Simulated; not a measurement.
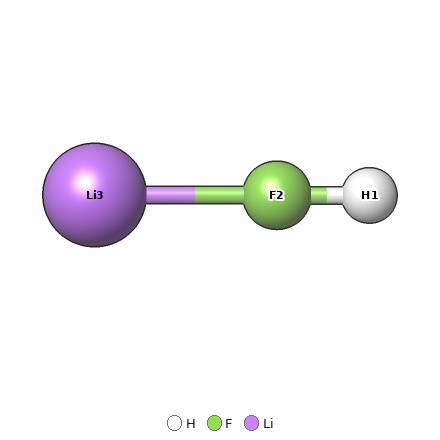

The system is H + FLi, spin multiplicity 2; the picture shows the reference structure. The first coordinate is: distance H1–F2; the second: distance F2–Li3. Nothing is relaxed (the angle H1–F2–Li3 is fixed at 180 degrees). The grid has 11 × 11 points. Points are written as (first, second). Energies: eV, counted from the lowest grid point. Energies and slopes of some neighbouring points disagree (a jump in structure or state, or too coarse a mesh). All numbers below come from UKS BHLYP-D4/aug-cc-pVTZ.

Its coordinates:

```xyz
3

H    -0.9750    0.0000    0.0000
F     0.0000    0.0000    0.0000
Li    1.9220    0.0000    0.0000
```

Range: distance H1–F2 from 0.728 to 2.728 Å; distance F2–Li3 from 1.504 to 3.504 Å.

> What will the energy surface look like?

The lowest grid point is at (0.975 Å, 1.922 Å). Some other grid points that lie below all their computed neighbours, which need not make them true minima: (2.472 Å, 1.604 Å) (0.32 eV higher). The highest grid point, (2.728 Å, 3.504 Å), lies 4.12 eV above the lowest.

```
distance F2–Li3 ↓, distance H1–F2 →  0.728  0.828  0.975  1.146  1.336  1.540  1.758  1.986  2.224  2.472  2.728
                              3.504   1.87   0.40   0.23   1.15   2.46   3.44   3.88   4.00   4.05   4.09   4.12
                              3.248   1.86   0.39   0.21   1.13   2.38   3.25   3.58   3.66   3.71   3.74   3.77
                              3.000   1.85   0.38   0.19   1.09   2.28   3.01   3.23   3.28   3.31   3.34   3.37
                              2.762   1.84   0.36   0.17   1.04   2.13   2.70   2.82   2.85   2.88   2.91   2.93
                              2.534   1.82   0.33   0.13   0.98   1.94   2.33   2.37   2.39   2.41   2.43   2.45
                              2.316   1.81   0.31   0.10   0.89   1.70   1.91   1.90   1.90   1.91   1.93   1.94
                              2.112   1.78   0.28   0.05   0.79   1.40   1.46   1.42   1.40   1.40   1.41   1.42
                              1.922   1.75   0.25   0.00   0.67   1.08   1.03   0.95   0.92   0.91   0.92   0.93
                              1.751   1.78   0.26   0.00   0.59   0.82   0.69   0.58   0.54   0.52   0.53   0.53
                              1.604   1.92   0.40   0.13   0.64   0.71   0.53   0.40   0.34   0.33   0.32   0.33
                              1.504   2.15   0.63   0.35   0.80   0.78   0.57   0.43   0.36   0.34   0.34   0.34
```

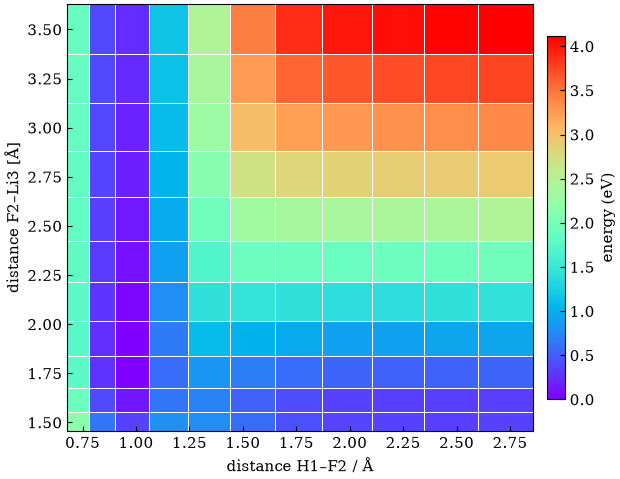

The picture shows one coloured cell a grid point.

The whole map (121 points run) took 8.8 min on 1 thread of Intel(R) Xeon(R) Platinum 8259CL CPU @ 2.50GHz (Skylake/Cascade Lake) (shared host).
